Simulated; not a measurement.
# States of Sn on Al(111)

Sn on a (111) slab of Al, 4 metal layers, one Sn atom per 2 × 2 cell, in a hollow between three metal atoms. Computed with PBE (a plane-wave cutoff of 420 eV and 12 × 12 × 1 k-points). Curves are smoothed (Gaussian, σ = 0.15 eV).

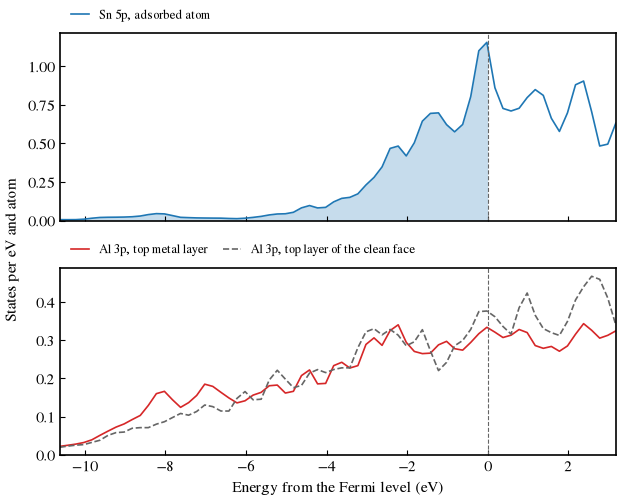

The filled Sn 5p states hold 2.3 electrons. The work function is 4.25 eV, against 4.02 eV for the clean face.

The run has no spin–orbit coupling, which matters for Sn.

Wall times of the underlying runs (PBE, cutoff 420 eV), all on 4 threads of Arm Neoverse V1, shared host:

| run | formula | atoms | k-mesh | wall time |
| --- | --- | --- | --- | --- |
| relaxation of atoms and DOS | Al | 4 | 18×18×1 | 6.5 s |
| SCF, states at listed k-points, fields at the nuclei and DOS | Al16Sn | 17 | 12×12×1 | 2.5 min |
